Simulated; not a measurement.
## Pd(111) / 6.0 Å vacuum / Pd(111): current against voltage

How far does the current of Pd(111) / 6.0 Å vacuum / Pd(111) stay linear?

Program: an electronic-structure code. Level of theory: plane-wave DFT, PBE, PAW files; density and current solved under bias between two reservoirs (Landauer), atoms on ideal sites; PAW set soft_1, in the first sound run; inputs show where later runs differ. Results are calculated unless marked as measured.

## (1) Set-up

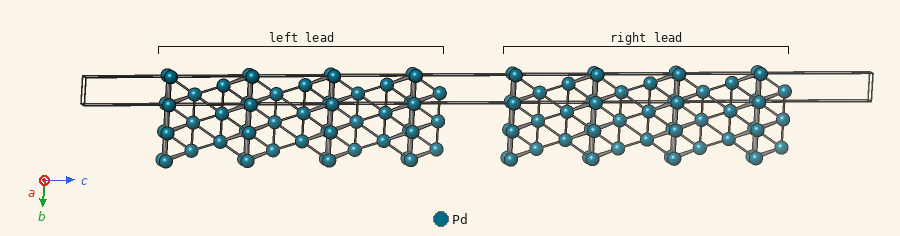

Start, viewed from the side, with the c axis across the page; palladium blue. 1×3×1 cells are drawn. Some periodic images of atoms are drawn too.

The cell holds 22 atoms: 22 Pd. Cell: a = 2.751 Å, b = 2.751 Å, c = 64.916 Å, α = 90.0°, β = 90.0°, γ = 120.0°. It derives from Pd. Regions: left lead, 11 atoms (11 Pd); right lead, 11 atoms (11 Pd). Vacuum lies along c.

## (2) The bias sweep

The density is solved on a 8×8 mesh with one point along the slab's normal, since vacuum closes the cell; the transmission takes a finer 18×18 mesh, because tunnelling weighs small parts of the zone. The current is taken at 300 K, and the energy step of 0.036 eV resolves that Fermi function; the density is filled with the wider smearing of 0.1 eV, which the coarser mesh needs. The outer part of each lead acts as a reservoir.

e

Input file input.yaml:

```yaml
crystal:
  lattice:
    - [2.7505039575, 0.0, 0.0]
    - [-1.3752519787, 2.3820063004, 0.0]
    - [0.0, 0.0, 64.9155415419]
  atoms:
    - { symbol: Pd, position: [0.0, 0.0, 0.1078324209] }
    - { symbol: Pd, position: [0.3333333333, 0.6666666667, 0.1424277894] }
    - { symbol: Pd, position: [0.6666666667, 0.3333333333, 0.1770231578] }
    - { symbol: Pd, position: [0.0, 0.0, 0.2116185262] }
    - { symbol: Pd, position: [0.3333333333, 0.6666666667, 0.2462138947] }
    - { symbol: Pd, position: [0.6666666667, 0.3333333333, 0.2808092631] }
    - { symbol: Pd, position: [0.0, 0.0, 0.3154046316] }
    - { symbol: Pd, position: [0.3333333333, 0.6666666667, 0.35] }
    - { symbol: Pd, position: [0.6666666667, 0.3333333333, 0.3845953684] }
    - { symbol: Pd, position: [0.0, 0.0, 0.4191907369] }
    - { symbol: Pd, position: [0.3333333333, 0.6666666667, 0.4537861053] }
    - { symbol: Pd, position: [0.0, 0.0, 0.5462138947] }
    - { symbol: Pd, position: [0.3333333333, 0.6666666667, 0.5808092631] }
    - { symbol: Pd, position: [0.6666666667, 0.3333333333, 0.6154046316] }
    - { symbol: Pd, position: [0.0, 0.0, 0.65] }
    - { symbol: Pd, position: [0.3333333333, 0.6666666667, 0.6845953684] }
    - { symbol: Pd, position: [0.6666666667, 0.3333333333, 0.7191907369] }
    - { symbol: Pd, position: [0.0, 0.0, 0.7537861053] }
    - { symbol: Pd, position: [0.3333333333, 0.6666666667, 0.7883814738] }
    - { symbol: Pd, position: [0.6666666667, 0.3333333333, 0.8229768422] }
    - { symbol: Pd, position: [0.0, 0.0, 0.8575722106] }
    - { symbol: Pd, position: [0.3333333333, 0.6666666667, 0.8921675791] }
kpoints:
  mp_grid: { grid: [8, 8, 1] }
hamiltonian:
  xc: pbe
  pseudopotentials: { kind: paw, paw: { folder: soft_1 } }
scf:
  occupations: { method: fermi_dirac, width: 0.1 }
  max_iter: 80
output:
  current_voltage:
    leads: [[4, 5], [15, 16]]
    bias: [0.3, 0.6, 1.0, 1.5, 2.0]
    kmesh: [18, 18]
    de: 0.036
    electrode_ends: [10, 11]
  write_potential: true
  write_density: true
  volumetric_format: npy
  elf: true
```

Started as:

```console
dft run input.yaml --threads 4 --pin off --max-ram 15360MiB --backend cpu --events-out ev --progress --plain --runs-dir out
```

Numbers of over 12 decimals in the logs are rounded to 6 here.

Output:

```text
Engine: dft, aarch64-unknown-linux-gnu
Pseudopotentials: kind: paw
Pseudopotential: Pd, paw, valence charge 18, recommended cutoff 420 eV (normal), soft_1/Pd.paw
Functional definition: PBE
  parameter kappa = 0.804
  parameter beta = 0.066725
  exchange = pbe_x(kappa = kappa, mu = beta*pi^2/3)
  correlation = pbe_c(beta = beta)
Crystal: 22 atoms, lattice volume = 425.308 Å³
Basis set: ecut = 420 eV, 8311 PW (Γ)
Bands: 238, of which v1, the nominal top of the filled ones, is band 198 counted from 1 (197 counted from 0)
Symmetry: 12 space group operations
Space group: P-3m1 (ITA 164), of the structure as read, at distance tolerance 7.5e-5 Å
k-points: 10 of 64
Non-local potential: Pd, projectors of the file, l = 0: 2, l = 1: 2, l = 2: 2, l = 3: 1
PAW form: soft (Blöchl's): semilocal exchange-correlation on the pseudo side does not see the compensation charge
PAW one-centre angular grid: Pd, 590 points (default); XC on 64 Gauss nodes
Initial density: superposition of atomic densities (neutral atoms: chi_scale 0, normalization atom)
Initial wavefunctions: pseudopotential atomic-orbital guess
Functional: x = pbe(κ = 0.804, μ = 0.219515), c = pbe(β = 0.066725)
SCF iter   1: F=—  HF=-153422.446800 eV  |F-HF|=—  |Δ(HF+E_count)|=         —  Δρ=1.38e-1  dr2=1.22e2  ethr=3.10e-3  ⟨swp⟩=5.4  Hψ=9157  notcnv=0  defer=110
preconditioner: auto → LDOS  [metal: Δε(μ)=0.014 eV  Ē_g=7.560 eV  σ=0.100 eV  W_gap=0.04  n_scr=120 (ndim 8)  ℏωp=26.7 eV  f_vac=0.226  D(μ)=46.67/eV (n_scr^D=542)  β→1.0]
SCF iter   2: F=—  HF=-153427.799811 eV  |F-HF|=—  |Δ(HF+E_count)|=    5.35e0  Δρ=1.62e-1  dr2=9.81e1  ethr=3.10e-3  ⟨swp⟩=3.0  Hψ=6198  notcnv=0  defer=181
SCF iter   3: F=—  HF=-153402.086397 eV  |F-HF|=—  |Δ(HF+E_count)|=    2.57e1  Δρ=1.29e-2  dr2=8.97e-1  ethr=3.10e-3  ⟨swp⟩=2.1  Hψ=4924  notcnv=0  defer=232
SCF iter   4: F=—  HF=-153402.085414 eV  |F-HF|=—  |Δ(HF+E_count)|=   9.83e-4  Δρ=5.32e-3  dr2=4.54e-1  ethr=2.26e-4  ⟨swp⟩=2.8  Hψ=4289  notcnv=0  defer=220
SCF iter   5: F=—  HF=-153402.031858 eV  |F-HF|=—  |Δ(HF+E_count)|=   5.36e-2  Δρ=1.76e-3  dr2=4.10e-2  ethr=1.15e-4  ⟨swp⟩=2.0  Hψ=3252  notcnv=0  defer=220
SCF iter   6: F=—  HF=-153402.037592 eV  |F-HF|=—  |Δ(HF+E_count)|=   5.73e-3  Δρ=9.23e-4  dr2=7.71e-3  ethr=1.04e-5  ⟨swp⟩=2.0  Hψ=3199  notcnv=0  defer=220
SCF iter   7: F=—  HF=-153402.036439 eV  |F-HF|=—  |Δ(HF+E_count)|=   1.15e-3  Δρ=3.50e-4  dr2=1.78e-3  ethr=1.95e-6  ⟨swp⟩=2.0  Hψ=3258  notcnv=0  defer=220
SCF iter   8: F=—  HF=-153402.036483 eV  |F-HF|=—  |Δ(HF+E_count)|=   4.39e-5  Δρ=1.59e-4  dr2=3.66e-4  ethr=4.49e-7  ⟨swp⟩=2.0  Hψ=3244  notcnv=0  defer=220
SCF iter   9: F=—  HF=-153402.036473 eV  |F-HF|=—  |Δ(HF+E_count)|=   9.74e-6  Δρ=7.12e-5  dr2=1.60e-4  ethr=9.25e-8  ⟨swp⟩=1.4  Hψ=2165  notcnv=0  defer=220
SCF iter  10: F=—  HF=-153402.036490 eV  |F-HF|=—  |Δ(HF+E_count)|=   1.74e-5  Δρ=2.58e-5  dr2=8.30e-6  ethr=4.05e-8  ⟨swp⟩=1.3  Hψ=2280  notcnv=0  defer=220
SCF iter  11: F=—  HF=-153402.036703 eV  |F-HF|=—  |Δ(HF+E_count)|=   2.13e-4  Δρ=1.44e-5  dr2=2.22e-6  ethr=2.10e-9  ⟨swp⟩=2.1  Hψ=3385  notcnv=0  defer=220
SCF iter  12: F=—  HF=-153402.036703 eV  |F-HF|=—  |Δ(HF+E_count)|=   1.08e-7  Δρ=7.97e-6  dr2=5.68e-7  ethr=5.60e-10  ⟨swp⟩=2.0  Hψ=3223  notcnv=0  defer=220
SCF iter  13: F=—  HF=-153402.036703 eV  |F-HF|=—  |Δ(HF+E_count)|=   5.28e-8  Δρ=2.91e-6  dr2=1.96e-7  ethr=1.43e-10  ⟨swp⟩=2.2  Hψ=3194  notcnv=0  defer=220
SCF iter  14: F=-153402.036703 eV  HF=-153402.036703 eV  |F-HF|=1.33e-8  |Δ(HF+E_count)|=   1.46e-9  Δρ=1.22e-6  dr2=1.47e-8  ethr=2.53e-11  ⟨swp⟩=12.5  Hψ=7850  notcnv=0
SCF 1 converged in 14 iterations: F = -153402.036703 eV  dr2 = 1.47e-8
  greatest PAW one-centre occupation: 0.999 electrons in one spin orbital (limit 2), on the Pd atom at site 16 (counted from 0), in its partial waves of l = 0
bias +0 V, iteration  1: dr2 1.83e-1 eV, mean Fermi level 13.8007 eV
bias +0 V, iteration  2: dr2 4.11e-3 eV, mean Fermi level 13.7988 eV
bias +0 V, iteration  3: dr2 2.54e-3 eV, mean Fermi level 13.8011 eV
bias +0 V, iteration  4: dr2 2.47e-4 eV, mean Fermi level 13.8002 eV
bias +0 V, iteration  5: dr2 5.60e-5 eV, mean Fermi level 13.8004 eV
bias +0 V, iteration  6: dr2 6.01e-6 eV, mean Fermi level 13.8005 eV
bias +0 V, iteration  7: dr2 1.06e-6 eV, mean Fermi level 13.8005 eV
bias +0 V, iteration  8: dr2 2.50e-7 eV, mean Fermi level 13.8005 eV
bias +0 V, iteration  9: dr2 3.93e-8 eV, mean Fermi level 13.8005 eV
bias +0.3 V, iteration  1: dr2 1.01e3 eV, mean Fermi level 13.8173 eV
bias +0.3 V, iteration  2: dr2 1.54e2 eV, mean Fermi level 13.7973 eV
bias +0.3 V, iteration  3: dr2 7.96e-1 eV, mean Fermi level 13.8055 eV
bias +0.3 V, iteration  4: dr2 4.92e-2 eV, mean Fermi level 13.8013 eV
bias +0.3 V, iteration  5: dr2 5.41e-4 eV, mean Fermi level 13.8009 eV
bias +0.3 V, iteration  6: dr2 3.68e-4 eV, mean Fermi level 13.8008 eV
bias +0.3 V, iteration  7: dr2 4.16e-6 eV, mean Fermi level 13.8009 eV
bias +0.3 V, iteration  8: dr2 1.63e-6 eV, mean Fermi level 13.8008 eV
bias +0.3 V, iteration  9: dr2 2.02e-7 eV, mean Fermi level 13.8008 eV
bias +0.3 V, iteration 10: dr2 2.97e-8 eV, mean Fermi level 13.8008 eV
bias +0.6 V, iteration  1: dr2 2.42e-5 eV, mean Fermi level 13.8012 eV
bias +0.6 V, iteration  2: dr2 3.71e-6 eV, mean Fermi level 13.8009 eV
bias +0.6 V, iteration  3: dr2 5.84e-6 eV, mean Fermi level 13.8008 eV
bias +0.6 V, iteration  4: dr2 3.86e-7 eV, mean Fermi level 13.8007 eV
bias +0.6 V, iteration  5: dr2 4.21e-8 eV, mean Fermi level 13.8007 eV
bias +1 V, iteration  1: dr2 1.08e-3 eV, mean Fermi level 13.8009 eV
bias +1 V, iteration  2: dr2 1.06e-2 eV, mean Fermi level 13.7998 eV
bias +1 V, iteration  3: dr2 2.61e-2 eV, mean Fermi level 13.7999 eV
bias +1 V, iteration  4: dr2 7.41e-4 eV, mean Fermi level 13.7998 eV
bias +1 V, iteration  5: dr2 8.79e-5 eV, mean Fermi level 13.7998 eV
bias +1 V, iteration  6: dr2 1.13e-4 eV, mean Fermi level 13.7997 eV
bias +1 V, iteration  7: dr2 5.04e-6 eV, mean Fermi level 13.7996 eV
bias +1 V, iteration  8: dr2 3.01e-6 eV, mean Fermi level 13.7996 eV
bias +1 V, iteration  9: dr2 2.31e-6 eV, mean Fermi level 13.7996 eV
bias +1 V, iteration 10: dr2 3.15e-7 eV, mean Fermi level 13.7996 eV
bias +1 V, iteration 11: dr2 1.65e-7 eV, mean Fermi level 13.7996 eV
bias +1 V, iteration 12: dr2 1.27e-7 eV, mean Fermi level 13.7996 eV
bias +1 V, iteration 13: dr2 6.57e-8 eV, mean Fermi level 13.7996 eV
bias +1.5 V, iteration  1: dr2 4.35e-3 eV, mean Fermi level 13.7991 eV
bias +1.5 V, iteration  2: dr2 8.93e-4 eV, mean Fermi level 13.7988 eV
bias +1.5 V, iteration  3: dr2 1.82e-2 eV, mean Fermi level 13.7982 eV
[...]
bias +2 V, iteration  5: dr2 1.01e-4 eV, mean Fermi level 13.7971 eV
bias +2 V, iteration  6: dr2 3.40e-5 eV, mean Fermi level 13.7971 eV
bias +2 V, iteration  7: dr2 5.93e-5 eV, mean Fermi level 13.7970 eV
bias +2 V, iteration  8: dr2 3.03e-5 eV, mean Fermi level 13.7969 eV
bias +2 V, iteration  9: dr2 2.28e-6 eV, mean Fermi level 13.7971 eV
bias +2 V, iteration 10: dr2 2.14e-6 eV, mean Fermi level 13.7971 eV
bias +2 V, iteration 11: dr2 1.38e-6 eV, mean Fermi level 13.7971 eV
bias +2 V, iteration 12: dr2 9.99e-7 eV, mean Fermi level 13.7971 eV
bias +2 V, iteration 13: dr2 6.38e-7 eV, mean Fermi level 13.7971 eV
bias +2 V, iteration 14: dr2 4.99e-7 eV, mean Fermi level 13.7971 eV
bias +2 V, iteration 15: dr2 1.82e-7 eV, mean Fermi level 13.7971 eV
bias +2 V, iteration 16: dr2 5.02e-8 eV, mean Fermi level 13.7971 eV
transmission: 131 of 1295 steps passed
transmission: 259 of 1295 steps passed
[...]
transmission: 1332 of 1332 steps passed
WARN: The output density's exchange-correlation potential varies sharply where the density is thin. Do not read a vacuum level from v_tot or v_xc, or from such a field of the output density. On a cell that repeats whose density bears no net charge and no dipole along the vacuum's axis use v_es (v_loc + v_h of the components); under efield.dipole_correction with no amplitude use v_es + v_field, which holds any externa [...]
SCF converged after 14 iterations
Free energy (F): -153402.036703 eV
Harris-Foulkes:  -153402.036703 eV  (|F-HF|=1.33e-8)
Internal energy: -153400.658715 eV  (E = F + TS)
E sigma→0 (E₀):  -153401.347709 eV
Entropy (-TS):   -1.377988 eV (-62.636 meV/atom)
Fermi energy:    13.797621 eV
--- Per-component energies (eV) ---
  E_band       = -5374.872295
  E_kinetic    = 9874.929538
  E_local      = -647980.051782  (includes V_loc(G=0)·N_el)
  E_nonlocal   = 8157.056640
  E_hartree    = 318907.451641
  E_xc         = -3047.331913
  E_vxc        = -3853.718057  (∫ρ·V_xc dr)
  E_paw        = -83840.325566  (= ΣΔE_a)
  E_vpaw       = -9388.024144  (= ΣTr[D̂ρ^β])
  E_aug_tail   = 0.005305  (compensation charges beyond the density's cutoff)
  E_ewald      = 244527.607422
  E_smearing   = -1.377988  (= −TS)
  E_closure    = 0.000000  (closes the sum)
  Σ components = -153402.036703   (vs F -153402.036703, Δ=0.00e0)
--- Band table (eV; the first three rows and the last of 10) ---
  k-point 0: bands = [... 194 lower, 13.0520, 13.0520, 13.0520, 13.0520, 13.1259, 13.1683, 13.2937, 13.2937, ... 36 higher]
  k-point 1: bands = [... 194 lower, 12.8448, 12.8664, 12.8664, 12.8679, 13.0739, 13.0739, 13.1502, 13.1734, ... 36 higher]
  k-point 2: bands = [... 194 lower, 13.0026, 13.0026, 13.1262, 13.1262, 13.2541, 13.2682, 13.3353, 13.3353, ... 36 higher]
  k-point 9: bands = [... 194 lower, 13.7366, 13.7366, 13.7505, 13.7506, 18.6173, 18.6173, 18.6748, 18.6749, ... 36 higher]
--- Current–voltage curve ---
  leads      : [4, 5] from 7.00 to 29.46 and [15, 16] from 35.46 to 57.92 Å, reservoirs outside 21.29 and 43.62
  electrodes : end at 29.46 and 35.46 Å
  density    : 285 bands, filled at a thermal energy of 1.000e-1 eV; current at 300 K
  bias (V)   current (A)   every other point   every other energy   edges, levels   drop (V)   electrons moved   misfit (meV)   iterations
        +0      0.0000e0            0.0000e0             0.0000e0        0.0000e0     +0.000            0.00e0           25.3   9
      +0.3     1.3499e-7           1.2596e-7            1.3505e-7      2.3775e-10     +0.299           3.49e-3           25.7   10
      +0.6     2.9868e-7           2.6467e-7            2.9852e-7      9.3872e-11     +0.599           6.97e-3           26.0   5
        +1     5.4368e-7           5.1773e-7            5.4397e-7      4.3135e-10     +0.997           1.14e-2           26.3   13
      +1.5     8.7735e-7           7.8730e-7            8.7937e-7      2.2780e-10     +1.494           1.65e-2           26.7   20
        +2     1.1230e-6           1.0761e-6            1.1195e-6       3.3311e-9     +1.993           2.22e-2           27.0   16
  At 0 V the conductance is 4.1355e-7 S, 6.3122e12 S/m².
```

Wall time 19 min (4 threads of Arm Neoverse V2, shared host); peak memory 3.9 GiB; 64 min of CPU time.

The column dr2 measures how far the density is from self-consistency, as an energy; F and HF (Harris–Foulkes) agree once it is small.

Numbers from this step:

```
free energy                 : -153402.0367 eV
energy at zero smearing     : -153401.3477 eV
Fermi energy                : 13.80 eV
conductance at 0 V          : 6.31e12 S/m²
conductance at 0 V per cell : 0.005338 G₀
current at 0.3 V            : 1.35e-7 A
voltage drop at 0.3 V       : 0.2993 V
current at 0.6 V            : 2.99e-7 A
voltage drop at 0.6 V       : 0.5986 V
current at 1 V              : 5.44e-7 A
voltage drop at 1 V         : 0.9969 V
current at 1.5 V            : 8.77e-7 A
voltage drop at 1.5 V       : 1.494 V
current at 2 V              : 1.12e-6 A
voltage drop at 2 V         : 1.993 V
cell area                   : 6.552 Å²
```

Cell area 6.552 Å². Table of current through one cell, I by bias:

```csv
bias (V),"current through one cell, I (μA)"
0.000,0
0.300,0.135
0.600,0.299
1.000,0.544
1.500,0.877
2.000,1.12
```

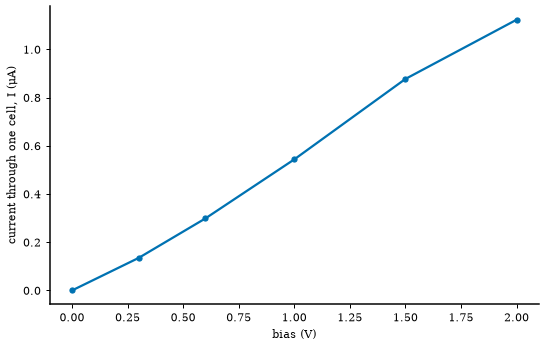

Current through one cell, I against bias.

Curves for up to five of the biases; the window between the two Fermi levels is ±V/2. Table of transmission per spin, zone mean by energy, zero at the mean Fermi level; read off at these points:

```csv
energy (eV),0 V,0.3 V,0.6 V,1.5 V,2 V
-1.0,-,-,-,0.00363,0.00158
-0.5,-,-,0.00746,0.00432,0.00399
0.0,0.00528,0.00580,0.00636,0.00750,0.00987
0.5,-,-,0.00735,0.00943,0.0144
1.0,-,-,-,0.00900,0.00999
```

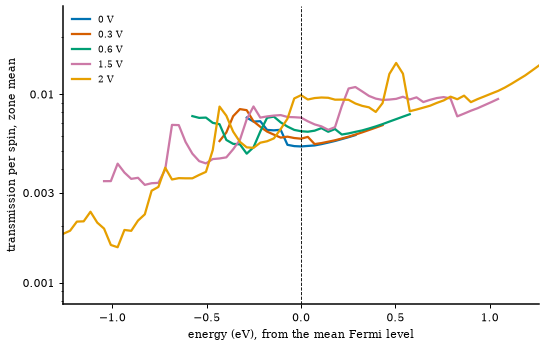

Transmission per spin, zone mean, plotted against energy.

The open channels of the leads at 0 V, zone mean by energy, zero at the Fermi level:

```csv
energy (eV),channels left,channels right
-0.288,1.98,1.98
-0.252,2.13,2.13
-0.216,2.02,2.02
-0.180,1.94,1.94
-0.144,1.83,1.83
-0.108,1.85,1.85
-0.072,1.59,1.59
-0.036,1.43,1.43
0.000,1.30,1.30
0.036,1.02,1.02
0.072,1.04,1.04
0.108,0.910,0.910
0.144,0.910,0.910
0.180,0.781,0.781
0.216,0.651,0.651
0.252,0.568,0.568
0.288,0.485,0.485
```

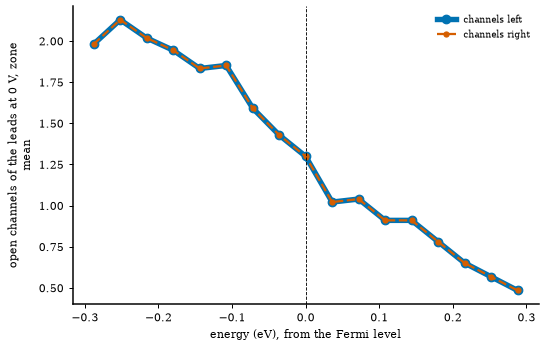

Open channels of the leads at 0 V, zone mean against energy.

Hartree potential energy less that at 0 V, planar mean against z:

```csv
z (Å),0.3 V (eV),0.6 V (eV),1 V (eV),1.5 V (eV),2 V (eV)
5,0.134,0.269,0.447,0.670,0.895
10,0.150,0.300,0.499,0.747,0.997
15,0.150,0.300,0.499,0.746,0.995
20,0.150,0.299,0.497,0.744,0.992
25,0.150,0.300,0.499,0.746,0.995
30,0.151,0.302,0.501,0.747,0.995
35,-0.150,-0.301,-0.501,-0.746,-0.996
40,-0.150,-0.299,-0.500,-0.751,-1.00
45,-0.149,-0.299,-0.500,-0.751,-1.00
50,-0.149,-0.299,-0.500,-0.751,-1.00
55,-0.150,-0.300,-0.501,-0.752,-1.00
60,-0.134,-0.267,-0.444,-0.667,-0.890
```

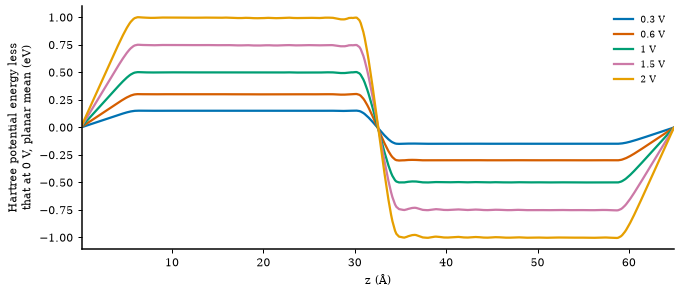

Hartree potential energy less that at 0 V, planar mean against z.

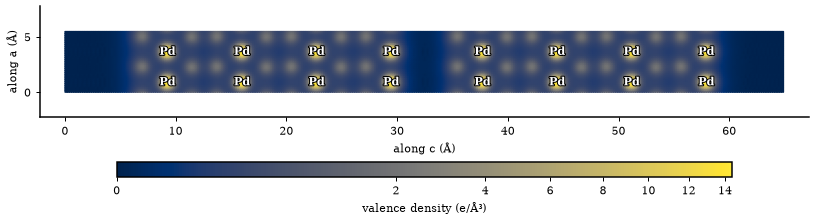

Valence density in the ca plane at fractional y = 0.667, with atoms of Pd within 0.2 Å of it. It is the smooth field of the valence electrons, not physical close to the nuclei. The colour scale is stretched toward low values.

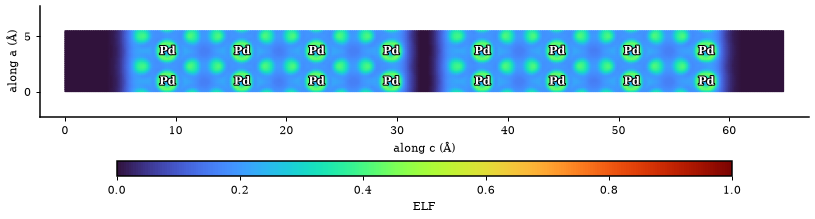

ELF in the ca plane at fractional y = 0.667, with atoms of Pd within 0.2 Å of it. It is the smooth field of the valence electrons, not physical close to the nuclei.

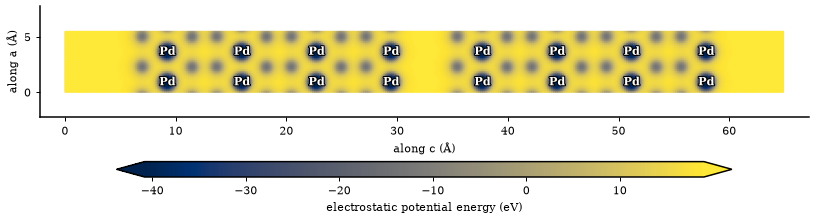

Electrostatic potential energy in the ca plane at fractional y = 0.667, with atoms of Pd within 0.2 Å of it. With pseudopotentials it is smooth inside the atoms' cores, unlike the true potential.

The biased cycles converged, and the potential of a lead differs from one period to the next by at most 27 meV, within some hundredths of an eV as wanted.

By hand: at 2 V the transmission averages 0.00717 per spin between −V/2 and V/2, so I ≈ G0 T V = 7.748×10⁻⁵ S × 0.00717 × 2 V = 1.1e-6 A, against 1.1e-6 A from the program's sum.

## (3) Slope of the curve

 

This step: plane-wave DFT, PBE, PAW files; density and current solved under bias between two reservoirs (Landauer), differences of the sweep; PAW set soft_1.

dI/dV by differences against bias:

```csv
bias (V),dI/dV by differences (G0 a cell)
0.150,0.00581
0.450,0.00704
0.800,0.00790
1.250,0.00861
1.750,0.00634
```

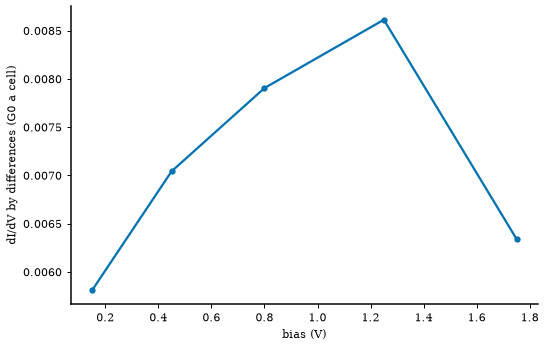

dI/dV by differences, plotted against bias.

(Part 1 of 2 ends here.)

[Logs are printed without paths, hosts, clocks, repeated set-up lines and the standing remarks that a program may print on its own settings, such as how far it seeks lower states.]

[Hosts, paths, dates, database ids (printed as entryN), source tags and the programs' standing remarks are cut or masked in the printed files.]
